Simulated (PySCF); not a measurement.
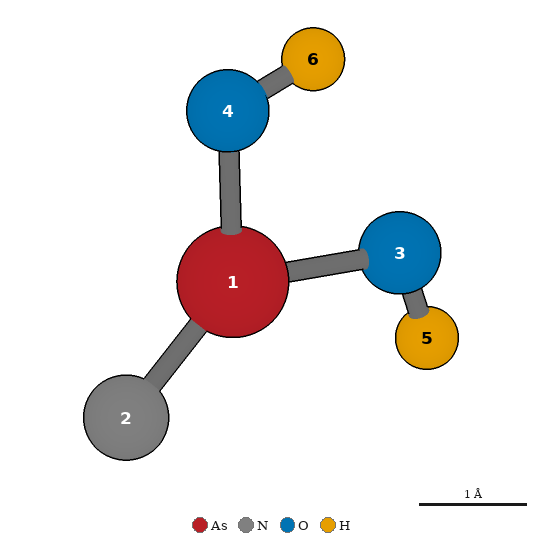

The view is orthographic, and the bar gives the scale. The geometry was computed by an optimisation with PBE0/def2-TZVP.

Give an XYZ file in the frame of the picture: x to the right, y up, z towards the viewer, origin at the mean of the atomic positions.

```xyz
6
AsH2NO2
As  -0.51  -0.36   0.14
N   -1.51  -1.63   0.18
O    1.05  -0.09  -0.64
O   -0.56   1.24   0.85
H    1.30  -0.88  -1.13
H    0.24   1.72   0.59
```

This isn't the lowest structure that the search found: a singlet minimum of Cs symmetry lies 79 kJ/mol lower at the level of the geometry.

Time and hardware: one of the runs behind this (6 atoms in its input) took 2.2 min of wall time on 4 threads of Arm Neoverse V1. The host was shared with other jobs, which can slow a run.
